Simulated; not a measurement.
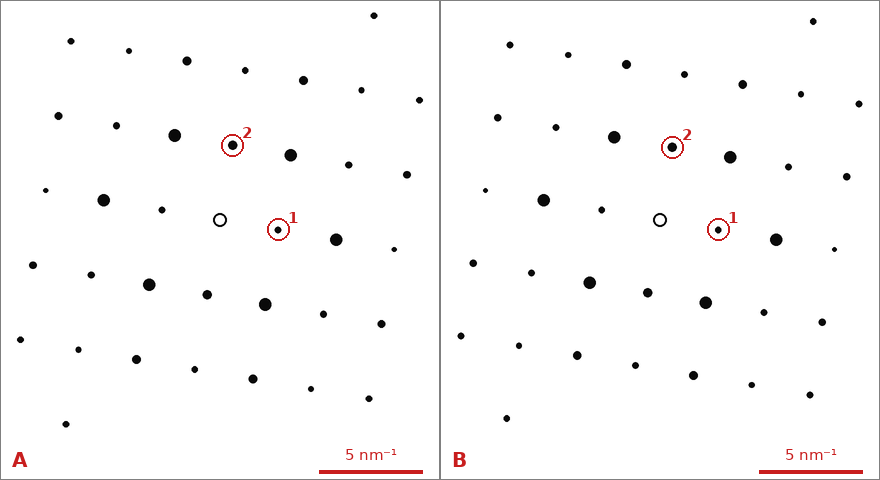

Kinematic electron diffraction patterns (200 kV, B = 0.5 Å², same scale) along [100] of the run's own cell, for the start and the end of one relaxation of ScB2 with DFT PBEsol, scalar-relativistic, plane waves, PAW. k mesh 12×12×10. The start is a known structure type, and the relaxation ends in the nearest stationary point of its symmetry, not necessarily the ground state. Spot 1 is 0 0 -1 and spot 2 is 0 1 0 in both.

Start structure:

```
CELL_PARAMETERS angstrom
3.21044 0.00000 0.00000
-1.60522 2.78033 0.00000
0.00000 0.00000 3.47615
ATOMIC_POSITIONS crystal
Sc 0.00000 0.00000 0.00000
B 0.33333 0.66667 0.50000
B 0.66667 0.33333 0.50000
```

**Which pattern belongs to the start structure, and which to the relaxed one?**

B is the start: its cell gives d(1) = 3.476 Å, d(2) = 2.780 Å and an angle of 90.0°. A is the relaxed structure, with d(1) = 3.481 Å (+0.1 %), d(2) = 2.708 Å (-2.6 %) and 90.0°.

**What did the relaxation do to the structure and the energy?**

The volume changed by -5.0 % to 9.83 Å³ an atom; the fractional coordinates hardly changed; the space group stayed P6/mmm (No. 191); the free energy fell by 23 meV an atom. Relaxed cell: a = 3.127 Å, b = 3.127 Å, c = 3.481 Å, α = 90.00°, β = 90.00°, γ = 120.00°.

The PBEsol cell relaxation behind this (3 atoms in its input) took 5.9 s on 4 threads of Arm Neoverse V1, with a peak memory of 0.37 GiB. Command: `dft run input.yaml --threads 4 --pin off --max-ram 8192MiB --backend cpu --events-out ev --progress --plain --runs-dir out`. The host was shared, so the time is rough. The program was a development build.
